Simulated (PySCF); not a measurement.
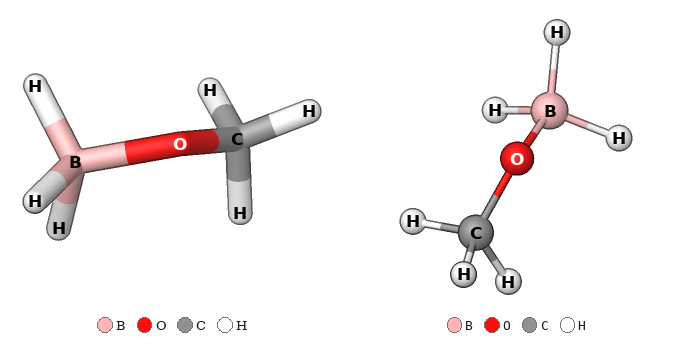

The same structure drawn twice, from different directions.

Charge −1, singlet. Geometry: a frame of a GFN2-xTB molecular-dynamics simulation, not a minimum.

Identify the structure.

The species is CH6BO(-). Its SMILES string is `[BH3-]OC`. It has no ring. Among its groups: B–H bond. Coordination: 1 B tetrahedral; 1 O bent; 1 C tetrahedral.

The PBE0/pcSseg-1 NMR shielding run behind this (9 atoms in its input) took 5.9 s of wall time on one thread (processor not recorded).
